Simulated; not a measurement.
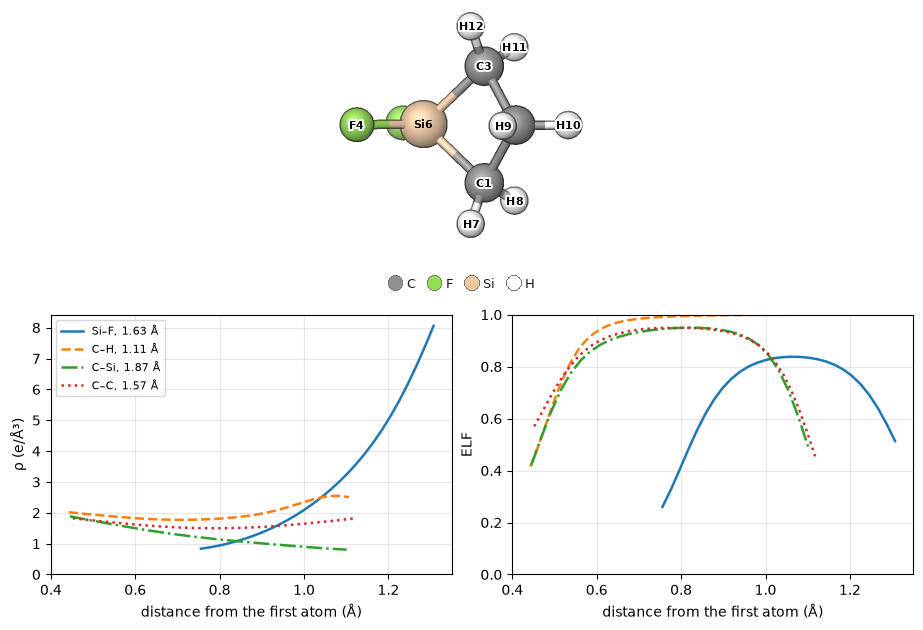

C3H6F2Si (SMILES F[Si]1(F)CCC1). Electron density and electron localisation function along straight lines between neighbouring atoms. The curves leave out the atomic cores. The structure is drawn too.

Geometry: PBE-D3(BJ)/def2-SVP.

All numbers below come from isolated molecule in a Gaussian basis; Kohn-Sham density functional theory, functional PBE0.

```xyz
12

C    -0.7026   -0.6731    0.1050
C     0.3892   -0.9774    1.1942
C     1.2085    0.3629    1.2504
F    -1.2854    1.9526    1.3380
F    -0.0072    2.0948   -0.9232
Si   -0.2582    1.1282    0.3699
H    -1.7214   -1.0473    0.3199
H    -0.4005   -1.0337   -0.8998
H    -0.0936   -1.1695    2.1734
H     1.0128   -1.8622    0.9539
H     2.1102    0.3273    0.6049
H     1.5119    0.7054    2.2577
```

### Compare the contacts.

Si–F (1.63 Å): ρ at the midpoint is about 0.99 e/Å³; the ELF peaks at about 0.85 in the valence shell of F, 0.6 Å from its nucleus, and is about 0.50 at the midpoint.
C–H (1.11 Å): ρ at the midpoint is about 1.9 e/Å³; the ELF climbs to about 1 towards the hydrogen, as it does in any bond to H (a covalent bond by its length).
C–Si (1.87 Å): the density is about 0.97 e/Å³ at the midpoint; the ELF peaks at about 0.95 between the atoms (a covalent bond).
C–C (1.57 Å): ρ at the midpoint is about 1.5 e/Å³; the ELF peaks at about 0.95 between the atoms (a shared electron pair).

Timing: the run behind this (12 atoms in its input) needed 8.4 s (wall time) on 2 threads of Intel Xeon. Launch command: `dft run input.yaml --threads 2 --pin off --max-ram 4350MiB --events-out events.jsonl --progress --plain --runs-dir runs`. The host was shared, and the program was a development build.
